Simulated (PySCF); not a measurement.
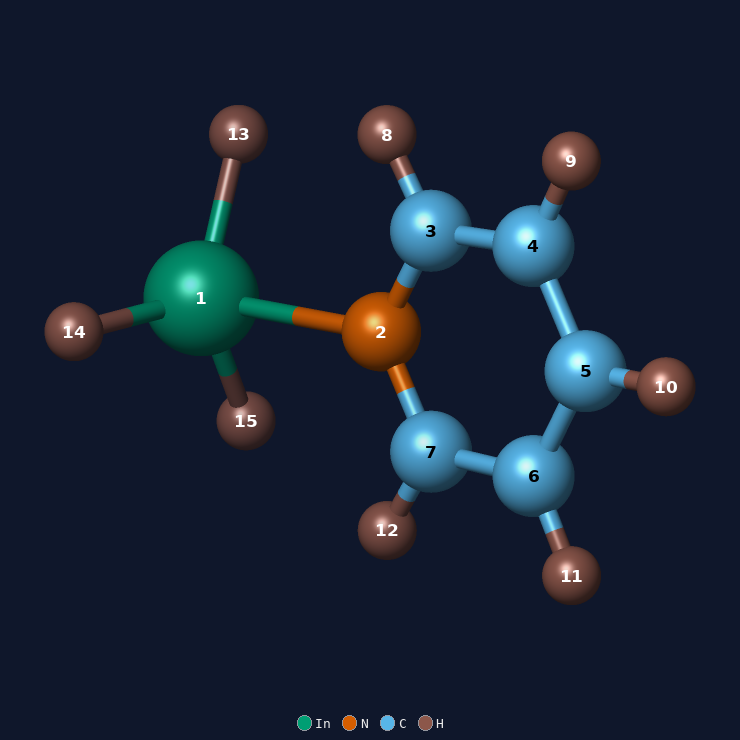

The atoms are numbered. The computed structure is the end point of a PBE0-D3(BJ)/def2-SVP optimisation. No frequency run is at hand to confirm it as a minimum.

Give these bond angles: In1–N2–C7, N2–In1–H13, N2–In1–H14, N2–In1–H15, N2–C3–C4, C3–N2–C7, C3–C4–C5, C4–C3–H8, C4–C5–C6, C4–C5–H10, C5–C6–H11, C6–C7–H12.

| angle | degrees |
| --- | --- |
| In1–N2–C7 | 120.4 |
| N2–In1–H13 | 95.2 |
| N2–In1–H14 | 98.3 |
| N2–In1–H15 | 95.9 |
| N2–C3–C4 | 122.2 |
| C3–N2–C7 | 119.5 |
| C3–C4–C5 | 118.6 |
| C4–C3–H8 | 121.6 |
| C4–C5–C6 | 119.0 |
| C4–C5–H10 | 120.5 |
| C5–C6–H11 | 121.4 |
| C6–C7–H12 | 121.5 |

The PBE0-D3(BJ)/def2-SVP geometry optimisation behind this (15 atoms in its input) took 2 min (wall time) on one thread of Arm Neoverse V2, with a peak memory of 0.61 GiB. The host was shared with other jobs.
